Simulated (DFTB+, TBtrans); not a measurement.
# Al chain with one N atom in line: one junction, three ways to compute it

The conductance of an Al chain with one N atom in line at zero bias, for electrons of each energy, on one geometry, by PBE and DZP basis (SIESTA); PBE and SZP basis (SIESTA); GFN1-xTB (DFTB+). SZ, SZP and DZP are atomic-orbital bases of growing size. Both spins are treated alike.

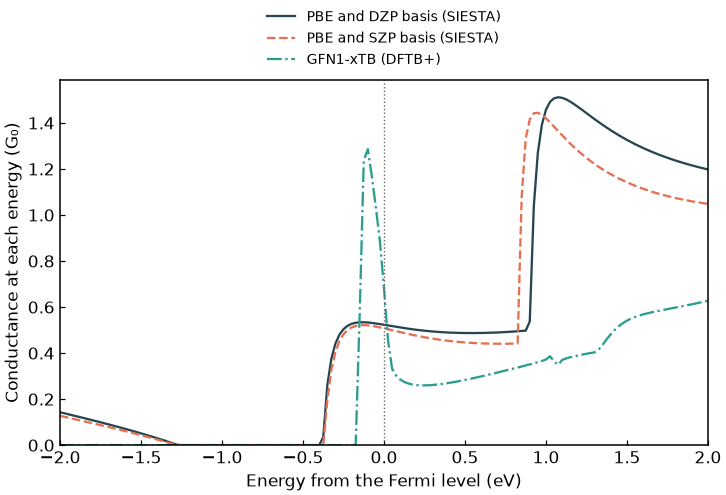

| run | conductance at the Fermi level (G₀ = 2e²/h) |
| --- | --- |
| PBE and DZP basis (SIESTA) | 0.523 |
| PBE and SZP basis (SIESTA) | 0.508 |
| GFN1-xTB (DFTB+) | 0.682 |

At the Fermi level the largest conductance, 0.682 G₀ (GFN1-xTB (DFTB+)), is 1.3 times the smallest, 0.508 G₀ (PBE and SZP basis (SIESTA)). The largest difference from the first one anywhere in the window is 1.2 G₀.

Measured cost of this study's runs, whether or not they are used above (Al12N, 13 atoms, k-mesh 1×1×2, transverse mesh 1×1), all on 1 thread of Intel Xeon Platinum 8259CL at 2.50GHz (Skylake/Cascade Lake), shared host:

| program | run | level | basis | wall time |
| --- | --- | --- | --- | --- |
| TBtrans | transmission | PBE | DZP | 5.3 s |
| TBtrans | transmission | PBE | SZP | 1.9 s |
| DFTB+ | whole script | GFN1-xTB | – | 2.5 s |

Each time is that of one step. Some steps read the files of earlier runs, which need not all be listed here.
